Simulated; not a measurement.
For Cu²⁺ in [Ar] 3d9, the spin moment of the 3d shell is fixed at a series of values. Computed with the in-house radial solver: scalar-relativistic Kohn-Sham, PBEsol, spin-polarised, spherical densities, finite nucleus. Wanted, and plotted below: the energy and the exchange splitting.

The energy falls with the moment, to −0.261 eV at M = 1 μB, the largest moment run; with one electron or hole in the shell the exact energy would hardly depend on M, so most of the fall is the functional's fractional-spin error. A fit E = −I M²/4 gives an exchange integral I of about 1.0 eV, and the exchange splitting grows nearly in proportion to M, to 1.04 eV (1.0 eV per μB).

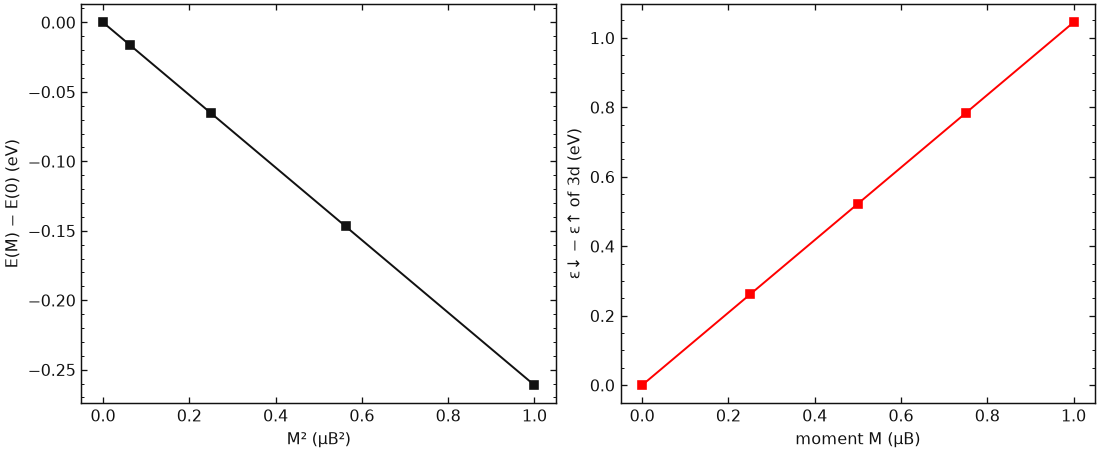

Time and hardware: 5 timed runs behind this took 0.18 to 0.2 s of wall time each (median 0.19 s), on one thread (processor not recorded).
